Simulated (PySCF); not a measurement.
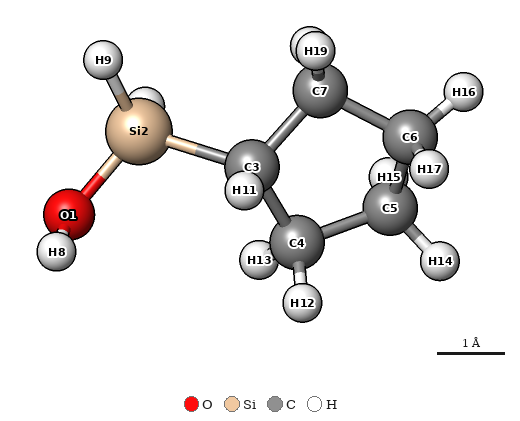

The input geometry (ball-and-stick view, seen at a tilt; atoms are numbered from 1 in the order of the input).

Excited-state calculation of C5H12OSi

The run: excited-state calculation of C5H12OSi. Method and program: TDDFT B3LYP/def2-SVPD, vertical, IEF-PCM chloroform (non-equilibrium linear response), core orbitals frozen in the response (PySCF 2.14.0).

The geometry comes from this level: GFN2-xTB. It belongs to a series of runs on one base structure; here: solvent chloroform; B3LYP/def2-SVPD; 12 states.

Input:
```
{"job": {"kind": "uv", "xc": "B3LYP", "basis": "def2-SVPD", "solvent": "chloroform", "nstates": 12, "ntriplets": 0, "tda": false}, "charge": 0, "multiplicity": 1}
O      3.004870     1.260124     0.189340
Si     2.186824    -0.146249     0.139227
C      0.341732     0.083811     0.548288
C     -0.383129     1.085517    -0.383056
C     -1.595625     0.338584    -0.950996
C     -1.867962    -0.763120     0.068041
C     -0.461277    -1.220527     0.436681
H      2.979666     1.836572     0.947673
H      2.761527    -1.111680     1.082620
H      2.374720    -0.525026    -1.254547
H      0.234727     0.445691     1.577154
H     -0.708059     1.959527     0.184136
H      0.262768     1.442421    -1.185812
H     -2.452698     0.994726    -1.100279
H     -1.341487    -0.112911    -1.911490
H     -2.483853    -1.566874    -0.334595
H     -2.368803    -0.346806     0.944387
H     -0.063745    -1.846818    -0.364285
H     -0.429999    -1.797712     1.360050
```

The first line tells a small driver script what to run in PySCF; the rest is the geometry in Å.

Launched with:
```bash
OMP_NUM_THREADS=1 python <driver script> task.json out
```

Output:
```
coarse grid: 15584 points
cycle   1  E = -562.0336407475  dE =  6.655e-01  |g| = 8.142e-01  |ddm| = 7.059e+00
cycle   2  E = -561.8091083755  dE =  2.245e-01  |g| = 1.332e+00  |ddm| = 2.506e+00
cycle   3  E = -562.1711467755  dE = -3.620e-01  |g| = 1.067e-01  |ddm| = 1.475e+00
cycle   4  E = -562.1728575370  dE = -1.711e-03  |g| = 6.090e-02  |ddm| = 2.488e-01
cycle   5  E = -562.1737639224  dE = -9.064e-04  |g| = 8.381e-03  |ddm| = 1.026e-01
cycle   6  E = -562.1737800635  dE = -1.614e-05  |g| = 1.669e-03  |ddm| = 3.068e-02
cycle   7  E = -562.1737806671  dE = -6.036e-07  |g| = 6.451e-04  |ddm| = 3.486e-03
final grid: 143640 points
cycle   8  E = -562.2684807507  dE = -5.687e-05  |g| = 5.559e-03  |ddm| = 1.607e-01
cycle   9  E = -562.2684738779  dE =  6.873e-06  |g| = 7.614e-03  |ddm| = 2.080e-02
cycle  10  E = -562.2684890679  dE = -1.519e-05  |g| = 4.218e-04  |ddm| = 1.138e-02
cycle  11  E = -562.2684891020  dE = -3.402e-08  |g| = 2.328e-04  |ddm| = 1.370e-03
cycle  12  E = -562.2684891123  dE = -1.037e-08  |g| = 7.568e-05  |ddm| = 3.729e-04
cycle  13  E = -562.2684891135  dE = -1.181e-09  |g| = 1.415e-05  |ddm| = 1.485e-04
cycle  14  E = -562.2684891135  dE = -3.774e-11  |g| = 4.733e-06  |ddm| = 3.118e-05
```

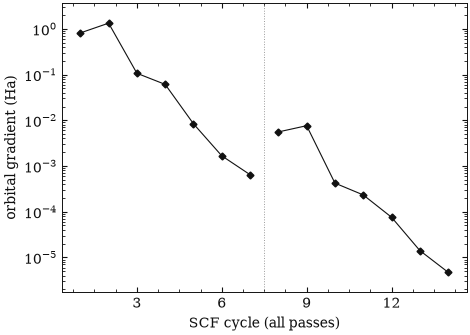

Convergence of the self-consistent field: orbital gradient against the SCF cycle. The dotted line marks the change from a coarse to the final integration grid. The first 7 cycles use a coarse grid, the final grid takes over at cycle 8, and the field converges after 14 cycles in all.

```
converged SCF energy = -562.2684891135

Static polarisability (au): isotropic 106.805, principal 97.218 105.334 117.864

Singlet excitations
state   eV       nm        f      main configurations
  1   6.5349    189.7   0.00097   H->L 0.98
  2   7.0929    174.8   0.02046   H->L+1 0.97
  3   7.5102    165.1   0.00116   H-1->L 0.89
  4   7.7318    160.4   0.05080   H->L+2 0.94
  5   7.8111    158.7   0.04652   H->L+3 0.86
  6   7.9847    155.3   0.01614   H->L+4 0.62, H->L+5 0.19
  7   8.0074    154.8   0.05286   H-2->L 0.69, H-3->L 0.09
  8   8.1533    152.1   0.00936   H-1->L+1 0.71, H->L+4 0.09
  9   8.1620    151.9   0.03479   H->L+5 0.43, H->L+4 0.19, H->L+6 0.18
 10   8.2422    150.4   0.11880   H->L+6 0.64, H->L+5 0.22
 11   8.2916    149.5   0.01284   H-3->L 0.75, H-2->L 0.12
 12   8.3592    148.3   0.00525   H-6->L 0.41, H-4->L 0.26, H-5->L 0.16
```

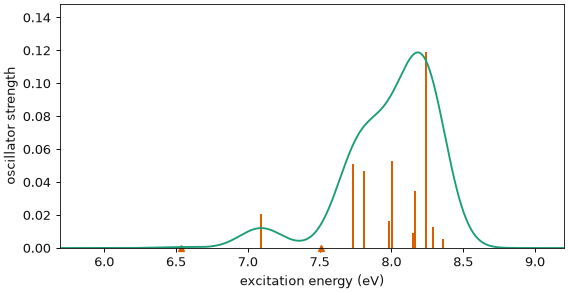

Computed excitations as sticks (degenerate states added up, dark ones marked on the axis), with a Gaussian envelope of 0.35 eV full width at half maximum, scaled to the tallest. Of the 12 states the lowest lies at 6.53 eV (f = 0.001); the strongest line is at 8.24 eV, or 150 nm (f = 0.119).

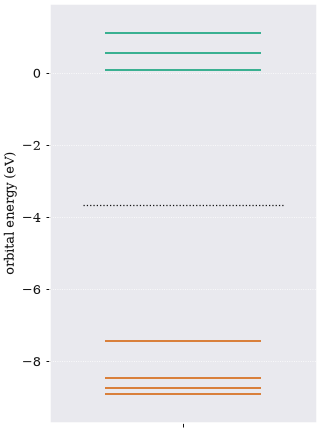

Orbital energies near the frontier; the dotted line parts filled from empty levels, and levels within 0.02 eV of each other stand side by side. Highest filled −7.44 eV, lowest empty 0.09 eV, 7.53 eV apart.

Results in brief:

```tsv
quantity	value
outcome	converged
total energy	−562.268489 hartree
HOMO	−7.44 eV
LUMO	0.09 eV
dipole moment	2.19 D
mean polarisability	106.81 a.u.
lowest excitation	6.53 eV
hardware	1 CPU thread, shared host
wall time	53 s
peak memory	1.1 GiB
```

Remarks:

Settings chosen away from the usual ones: solvent chloroform; B3LYP/def2-SVPD; 12 states.

Hardware used: one thread of Arm Neoverse V2. The machine was shared with other jobs.
